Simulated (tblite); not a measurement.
## Frequency calculation of C7H13BSi

C7H13BSi, computed with GFN2-xTB harmonic vibrations, gas phase (tblite 0.8.0).

It belongs to a series of runs on one base structure; here: H on Si replaced by propynyl.

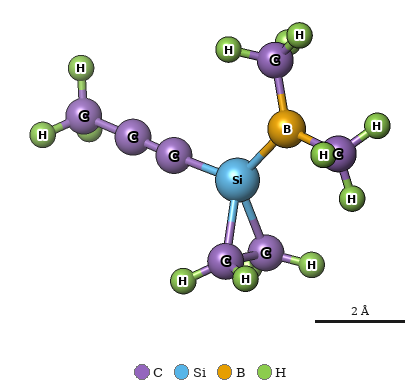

*The structure as given in the input (ball-and-stick view, seen at a tilt).*

## The input
```
{"job": {"kind": "ir", "xc": "GFN2-xTB", "basis": "xTB"}, "charge": 0, "multiplicity": 1}
C      4.135642     0.513228     0.790959
C      2.714292     0.497888     0.521631
C      1.528956     0.506112     0.296927
Si    -0.284332     0.432799    -0.054767
B     -1.282709    -1.183632    -0.325053
C     -0.532832    -2.573584    -0.308734
C     -2.845592    -1.162438    -0.551803
C     -0.812091     2.098760    -0.838898
C     -1.090810     2.026362     0.638269
H      4.651078     1.117623     0.044327
H      4.324653     0.934828     1.778333
H      4.532239    -0.501705     0.758543
H     -1.189146    -3.441849    -0.286094
H      0.163269    -2.656283     0.525874
H      0.082976    -2.662915    -1.205836
H     -3.338833    -1.438137     0.382918
H     -3.174472    -1.896496    -1.286812
H     -3.248110    -0.193752    -0.842155
H     -0.044344     2.791549    -1.147420
H     -1.671903     2.128026    -1.492537
H     -0.498471     2.673283     1.267105
H     -2.129870     2.009718     0.933588
```

The first line tells a small driver script what to run in tblite; the rest is the geometry in Å.

Machine: 1 CPU thread, shared host.

Command:
```bash
OMP_NUM_THREADS=1 python <driver script> task.json out
```

## The program's output
```
mode    cm-1     km/mol
  1     -13.6      0.01
  2      27.7      0.29
  3      44.3      0.39
  4      50.6      0.43
  5      75.1      1.68
  6      83.5      0.80
  7      99.8      1.90
  8     127.8      1.98
  9     206.4     10.91
 10     219.6     15.03
 11     245.9      2.48
 12     267.3      2.59
 13     312.8      1.84
 14     320.4      2.45
 15     331.2      2.59
 16     465.8      9.55
 17     607.9     28.67
 18     636.4     21.64
 19     691.6     24.73
 20     704.6      3.29
 21     712.6      6.87
 22     760.3     96.64
 23     840.5     82.21
 24     843.8     36.19
 25     858.5     38.95
 26     873.5      4.78
 27     987.9    163.50
 28    1015.2      0.06
 29    1016.6      8.27
 30    1021.5     27.41
 31    1091.5     66.70
 32    1109.0     42.35
 33    1116.7     99.56
 34    1141.4     58.60
 35    1175.7      0.00
 36    1383.8      0.41
 37    1387.3     28.61
 38    1395.8     14.50
 39    1432.5      0.66
 40    1453.8      5.32
 41    1454.3      4.74
 42    1459.2      4.25
 43    1485.0      0.85
 44    1489.6      2.74
 45    1496.5      2.37
 46    1501.0      1.71
 47    2308.8    160.73
 48    2976.9      5.93
 49    2981.0     39.93
 50    2997.7     21.27
 51    2998.0     20.92
 52    3005.8     36.23
 53    3006.8     13.05
 54    3010.5     47.53
 55    3021.3     34.97
 56    3023.9     29.50
 57    3057.5     29.32
 58    3065.5     42.11
 59    3075.9     13.15
 60    3092.7     72.59
```

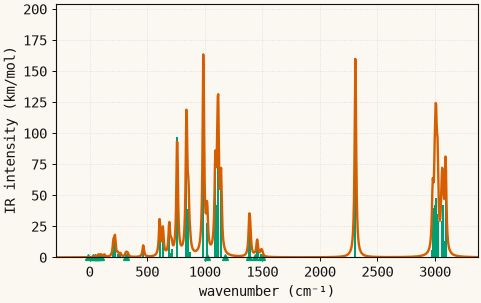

*Harmonic infrared spectrum, unscaled: sticks (degenerate modes added up, dark ones marked on the axis) with a Lorentzian envelope of 16 cm⁻¹ full width, scaled to the tallest stick; imaginary modes are drawn at negative wavenumbers.*

60 modes from 14i to 3093 cm⁻¹, 1 imaginary beyond 8i (14i cm⁻¹): not a clean minimum; so soft a mode can be a shallow saddle, an incomplete relaxation or noise of the force constants. The strongest line is at 988 cm⁻¹ (164 km/mol).

## Summary

```json
{"quantity": "outcome", "value": "converged"}
{"quantity": "total energy", "value": "−664.8815 eV"}
{"quantity": "zero-point energy", "value": "110.9980 kcal/mol"}
{"quantity": "wall time", "value": "1.9 s"}
{"quantity": "peak memory", "value": "0.18 GiB"}
```

Hardware used: one thread of Arm Neoverse N1. The machine was shared with other jobs.
